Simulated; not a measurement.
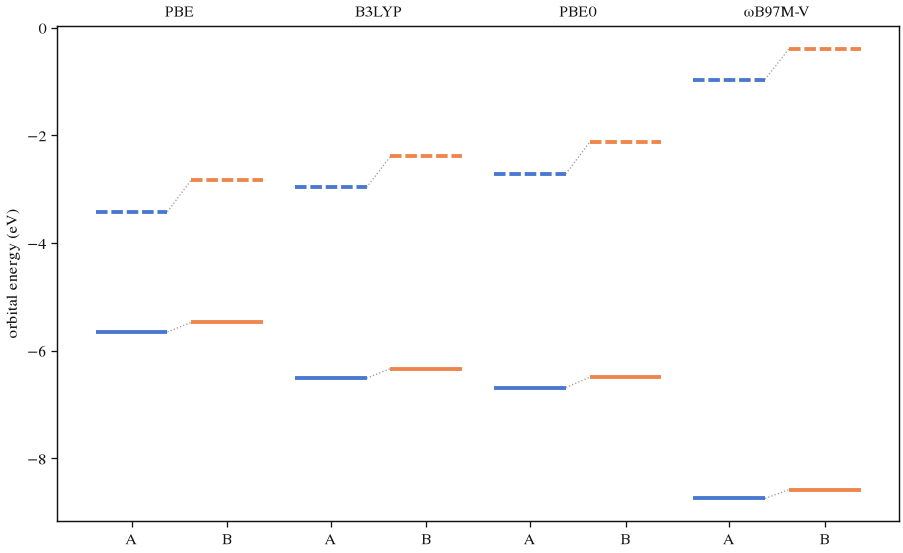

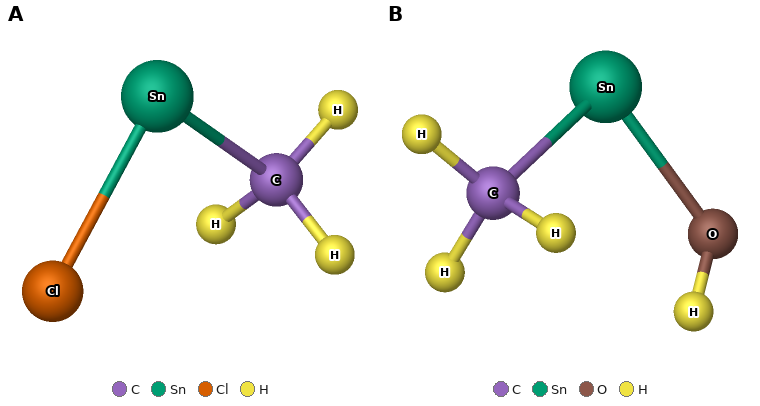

One change: A, CH₃ClSn (SMILES [CH3][Sn][Cl]), becomes B, CH₄OSn (SMILES [CH3][Sn][OH]). Cl on Sn is replaced by OH. HOMO (solid) and LUMO (dashed) computed in def2-TZVPP at PBE0-D4/def2-TZVP geometries, both minima by their frequencies, gas phase.

What does the change do to HOMO and LUMO?

PBE: the HOMO rises by 0.18 eV, the LUMO rises by 0.59 eV, and the separation goes from 2.23 to 2.64 eV. B3LYP: the HOMO rises by 0.18 eV, the LUMO rises by 0.58 eV, and the separation goes from 3.54 to 3.94 eV. PBE0: the HOMO rises by 0.19 eV, the LUMO rises by 0.59 eV, and the separation goes from 3.97 to 4.37 eV. ωB97M-V: the HOMO rises by 0.17 eV, the LUMO rises by 0.57 eV, and the separation goes from 7.78 to 8.18 eV.

Do the functionals agree on the effect?

They agree on the direction for both levels; the HOMO shift lies between 0.17 and 0.19 eV and the LUMO shift between 0.57 and 0.59 eV, while the separations themselves differ by up to 5.5 eV between functionals.

Note: core potentials past krypton; spin-orbit coupling is left out, and with Sn it can shift these values.
